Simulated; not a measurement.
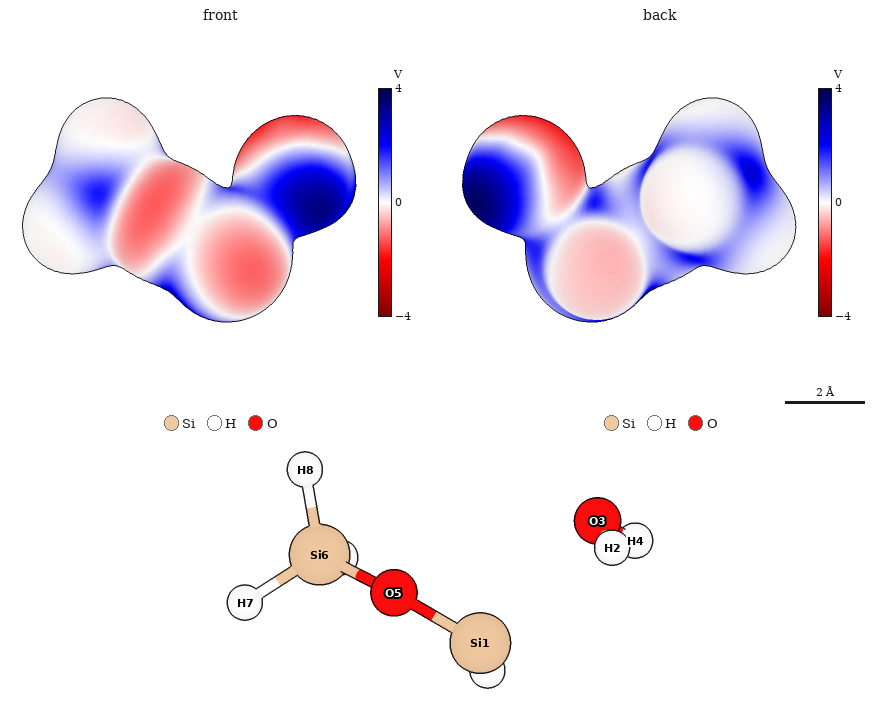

The picture shows: H$_{4}$OSi$_{2}$···H$_{2}$O. The molecular electrostatic potential painted on the density surface at 0.004 e/bohr³, seen from the front and from behind; red is negative and blue positive. The bare structure is drawn below in the same view.

Not at a stationary point (largest force 1.3 eV/Å).

The calculation used an electronic-structure code, RHF/6-31G*.

```xyz
10

Si   -0.8474   -0.5442    0.8585
H     1.7269    0.0696    1.2210
O     1.8357    0.2950    0.2827
H     2.3493   -0.4094   -0.0935
O    -1.7404    0.6780    0.2246
Si   -2.4145    1.4089   -1.0826
H    -3.8782    1.2380   -1.0328
H    -2.0967    2.8461   -1.0596
H    -1.9039    0.8142   -2.3322
H    -0.7038   -1.4154   -0.3809
```

Question: Which sites attract a positive test charge, and which a negative one?

Answer: A positive charge is drawn to the negative regions and a negative charge to the positive ones. The most negative region (about −1.7 V) lies over O3, the most positive (about +3.6 V) over Si1 and H4. O3 is a likely acceptor of a hydrogen bond.

Run time: the run behind this (10 atoms in its input) needed 43 s of wall time on one thread of Arm Neoverse V1, with a peak memory of 0.14 GiB. Command: `dft run input.yaml --threads 1 --pin off --max-ram 2048MiB --backend cpu --events-out ev --progress --plain --runs-dir out`. The host was shared, so the time is rough. The program was a development build.
